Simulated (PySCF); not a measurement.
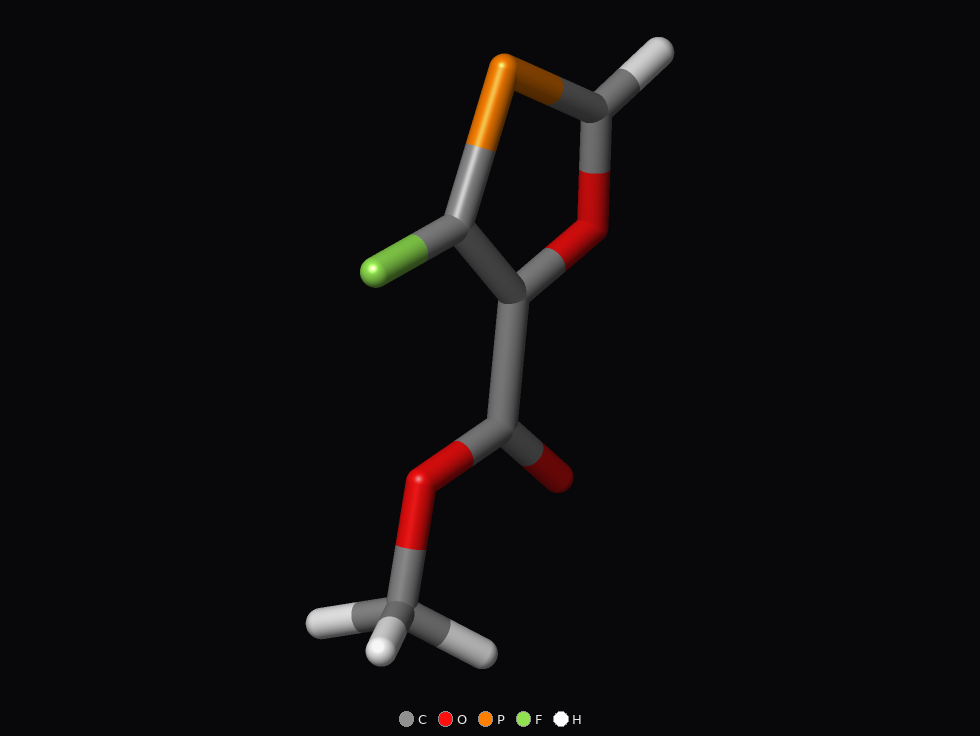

The computed structure is the end point of a GFN2-xTB optimisation. No frequency run is at hand to confirm it as a minimum.

Give the formula.

C5H4FO3P, 14 atoms: 5 carbon, 4 hydrogen, 1 fluorine, 3 oxygen and 1 phosphorus.

Name functional groups in it.

Among them: ester, C–F bond.

Describe its rings.

Independent rings (smallest set): 1 of 5 members, 1 of them aromatic.

Which point group does it belong to?

C1.

Give a SMILES string for it.

COC(=O)c1ocpc1F

The parts below concern this one geometry. Atoms keep their numbers from picture to picture.

### Geometry

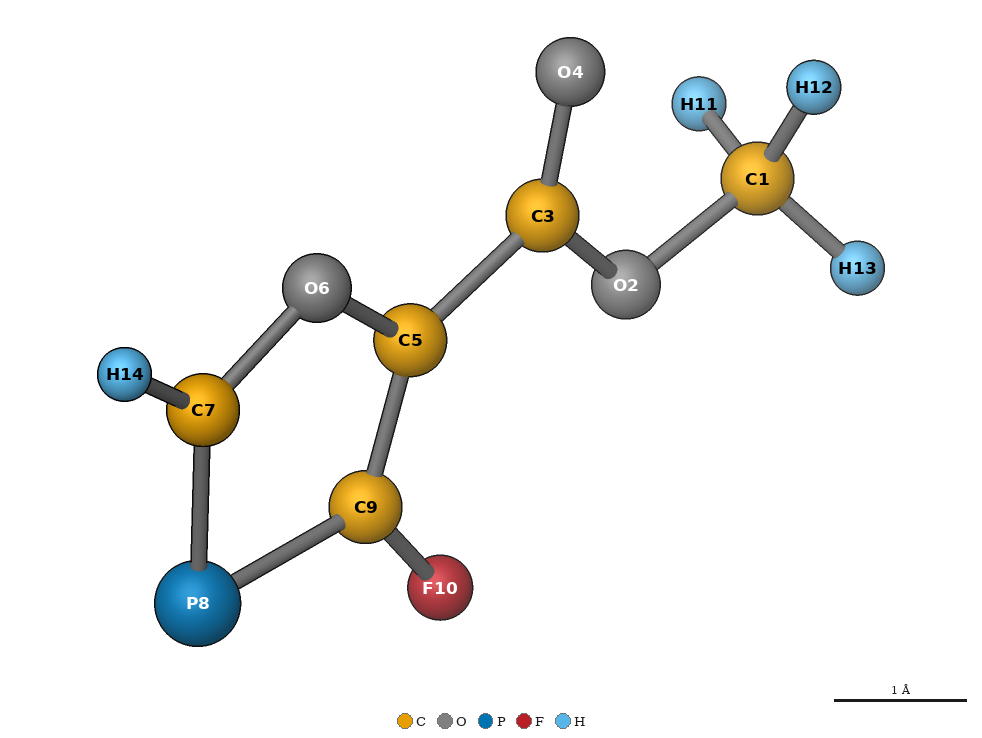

No frequency run is at hand to confirm it as a minimum.

Which atoms are bonded, and how long are the bonds?

```csv
bond,length (Å),order
C1–O2,1.421,single
C1–H11,1.092,single
C1–H12,1.091,single
C1–H13,1.088,single
O2–C3,1.334,single
C3–O4,1.203,double
C3–C5,1.479,single
C5–O6,1.338,aromatic
C5–C9,1.376,aromatic
O6–C7,1.327,aromatic
C7–P8,1.716,aromatic
C7–H14,1.077,single
P8–C9,1.770,aromatic
C9–F10,1.331,single
```

### NMR shielding

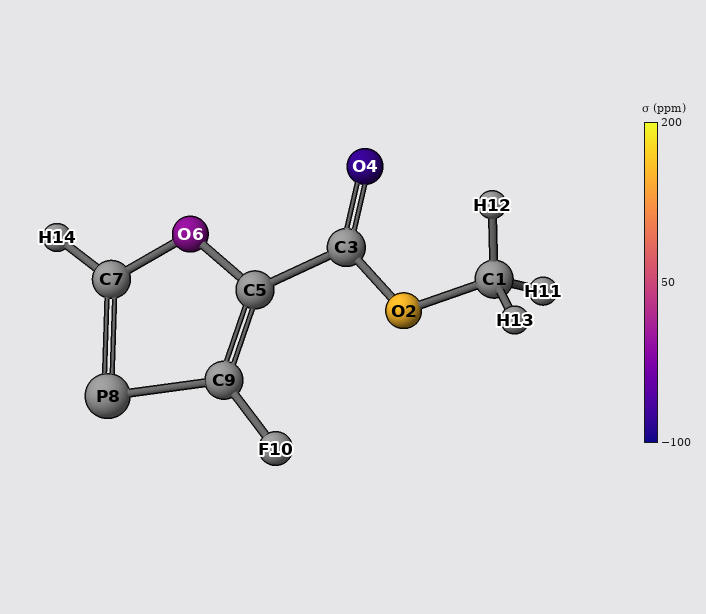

Atoms are coloured by their isotropic NMR shieldings (O only, the others grey). No frequency run is at hand to confirm it as a minimum. Method: GIAO PBE0/pcSseg-1 NMR shielding, non-relativistic, gas phase (PySCF 2.14.0).

List the isotropic NMR shieldings of the O atoms.

```tsv
atom	σ (ppm)
O2	155.9
O4	−74.8
O6	−3.3
```

### Excitation

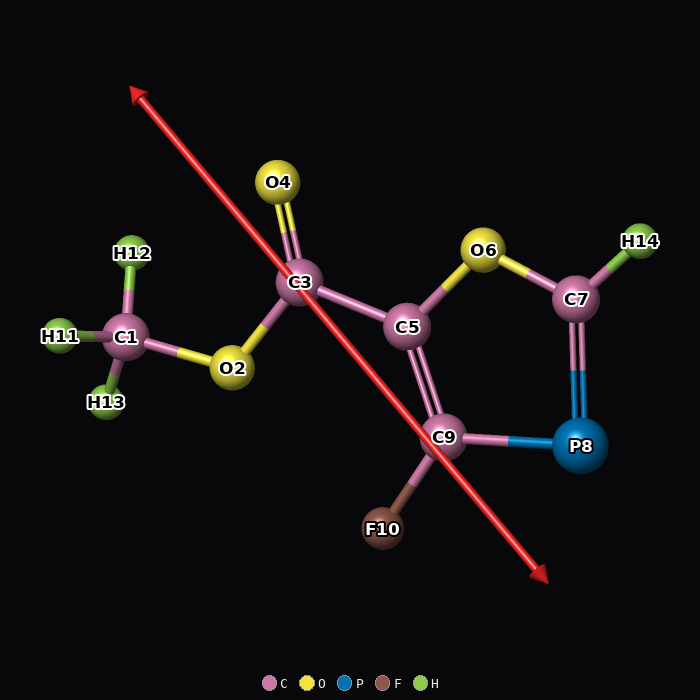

The double arrow shows the direction of the transition dipole to excited singlet state 5 (its length means nothing). No frequency run is at hand to confirm it as a minimum. Method: TDDFT PBE0/def2-SVPD, vertical, gas phase, core orbitals frozen in the response (PySCF 2.14.0).

Where does the transition lie, and how strong is it?

6.13 eV (202 nm), oscillator strength 0.37, mainly HOMO → LUMO+1 (weight 0.54); transition dipole 4.01 D.

### Quadrupole coupling

No frequency run is at hand to confirm it as a minimum. Electric field gradients from the ground-state density, PBE0/pcSseg-1 (PySCF 2.14.0), non-relativistic apart from any core potentials.

Give the largest field-gradient component, the quadrupole coupling constant and the asymmetry for 17O at O2 (Q = −25.6 mb), 17O at O4 (Q = −25.6 mb), 17O at O6 (Q = −25.6 mb).

```
atom  V_zz (a.u.)  e²qQ/h (MHz)     η
  O2        1.763        −10.60  0.38
  O4       −1.557          9.37  0.11
  O6        1.461         −8.79  0.11
```

The geometry is semi-empirical. Around P such bond lengths and angles can be off by a tenth of an ångström or more and by several degrees, and values that hang on the shape move with them.

Wall time of the runs with 14 atoms in the input: PBE0/pcSseg-1 NMR shielding, 29 s; TDDFT PBE0/def2-SVPD, 54 s. They ran on one thread of Arm Neoverse V2. The times give a sense of scale, and aren't a controlled comparison. The hosts were shared, so the times are rough.
